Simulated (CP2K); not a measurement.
**A CP2K job on [BPNH6]− (SMILES N[BH2-]P)**

Wanted: energy and gradient of [BPNH6]−.

The results are computed with CP2K 2026.2.

2 further runs of the same task are left out: 1 that didn't finish, 1 set aside as unsound or not needed.

## (1) The molecule

[BPNH6]−: 9 atoms, total charge -1, spin state singlet. SMILES: `N[BH2-]P`. The coordinates come from a GFN2-xTB relaxation. This is one conformer, not always the lowest.

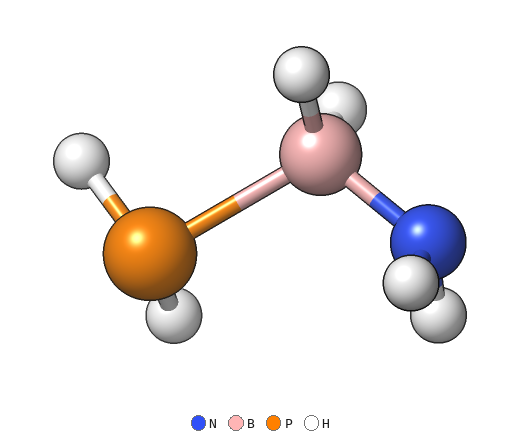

The structure, seen from a chosen angle (nitrogen blue, boron pink, phosphorus orange, hydrogen white).

## (2) The run

Input file mol.inp:

```
&GLOBAL
  PROJECT mol
  RUN_TYPE ENERGY_FORCE
  PRINT_LEVEL MEDIUM
&END GLOBAL

&FORCE_EVAL
  METHOD QUICKSTEP
  &DFT
    CHARGE -1
    MULTIPLICITY 1
    &QS
      METHOD XTB
      EPS_DEFAULT 1.0E-10
      &XTB
        GFN_TYPE 1
        CHECK_ATOMIC_CHARGES F
      &END XTB
    &END QS
    &POISSON
      PERIODIC NONE
      POISSON_SOLVER ANALYTIC
    &END POISSON
    &SCF
      SCF_GUESS ATOMIC
      EPS_SCF 1.0E-06
      MAX_SCF 73
      ADDED_MOS 4
      &DIAGONALIZATION
        ALGORITHM STANDARD
      &END DIAGONALIZATION
      &MIXING
        METHOD PULAY_MIXING
        ALPHA 0.4
      &END MIXING
    &END SCF
    &PRINT
      &MOMENTS
        PERIODIC F
        REFERENCE COM
        MAX_MOMENT 1
      &END MOMENTS
      &MO ON
        ENERGIES T
        OCCUPATION_NUMBERS T
        NDIGITS 6
        &EACH
          QS_SCF 0
        &END EACH
        ADD_LAST NUMERIC
      &END MO
      &HIRSHFELD OFF
      &END HIRSHFELD
    &END PRINT
  &END DFT
  &SUBSYS
    &CELL
      ABC [angstrom] 10.4 11.3 12.1
      PERIODIC NONE
    &END CELL
    &COORD
      N      5.518665     6.288875     4.359600
      B      5.005265     6.214885     5.788220
      P      6.398065     5.279415     7.023740
      H      5.722175     5.364455     3.992490
      H      6.384635     6.815225     4.307670
      H      4.001935     5.546505     5.861160
      H      4.873285     7.319085     6.263090
      H      6.181195     3.980915     6.599280
      H      5.566385     5.083245     8.107510
    &END COORD
  &END SUBSYS
  &PRINT
    &FORCES ON
    &END FORCES
  &END PRINT
&END FORCE_EVAL
```

Run with:

```console
OMP_NUM_THREADS=1 cp2k.psmp -i mol.inp > mol.out 2>&1
```

The log of the run:

```text
CP2K| version string:                                       CP2K version 2026.2
 CP2K| Input file name                                                   mol.inp

 GLOBAL| Basis set file name                                           BASIS_SET
 GLOBAL| Potential file name                                           POTENTIAL
 GLOBAL| Coordinate file name                                      __STD_INPUT__
 GLOBAL| Method name                                                        CP2K
 GLOBAL| Project name                                                        mol
 GLOBAL| Run type                                                   ENERGY_FORCE
 GLOBAL| FFT library                                                       FFTW3
 GLOBAL| Diagonalization library                                       ScaLAPACK
 GLOBAL| Global print level                                               MEDIUM
 GLOBAL| Total number of message passing processes                             1
 GLOBAL| Number of threads for this process                                    1
 GLOBAL| CPU model name                          AMD EPYC 7R43 64-Core Processor

[... 37 lines left out ...]
 xTB| tblite SCC mixer min weight:                                     1.000E+00
 xTB| tblite SCC mixer max weight:                                     1.000E+05
 xTB| tblite SCC mixer weight factor:                                  1.000E-02
[... 136 lines left out ...]
 Number of orbital functions:                                                 29
 Number of independent orbital functions:                                     29

 SCF WAVEFUNCTION OPTIMIZATION

  Step     Update method      Time    Convergence         Total energy    Change
  ------------------------------------------------------------------------------
     1 NoMix/Diag. 0.40E+00    0.0     0.27145597       -10.6154937151 -1.06E+01
     2 Mixing/Diag.0.40E+00    0.0     0.46934282       -10.5852572351  3.02E-02

 *******************************************************************************
 *   ___                                                                       *
 *  /   \                                                                      *
 * [ABORT]                                                                     *
 *  \___/              Pulay method not available for Charge Mixing            *
 *    |                                                                        *
 *  O/|                                                                        *
 * /| |                                                                        *
 * / \                                                  qs_charge_mixing.F:192 *
 *******************************************************************************

 ===== Routine Calling Stack =====

            9 charge_mixing
            8 build_gfn1_xtb_ks_matrix
            7 rebuild_ks_matrix
            6 qs_ks_update_qs_env
            5 scf_env_do_scf_inner_loop
            4 scf_env_do_scf
            3 qs_energies
            2 qs_forces
            1 CP2K
```

Run time: 1.4 s. Hardware: 1 thread of AMD EPYC 7R43 (Zen 3), shared host; peak memory 0.19 GiB.

## (3) Reading the log

The program broke off before the end.

The telling line is `\___/              Pulay method not available for Charge Mixing`. To mend it: mixing DIRECT_P_MIXING in place of PULAY_MIXING. As typed, the program can't run this.
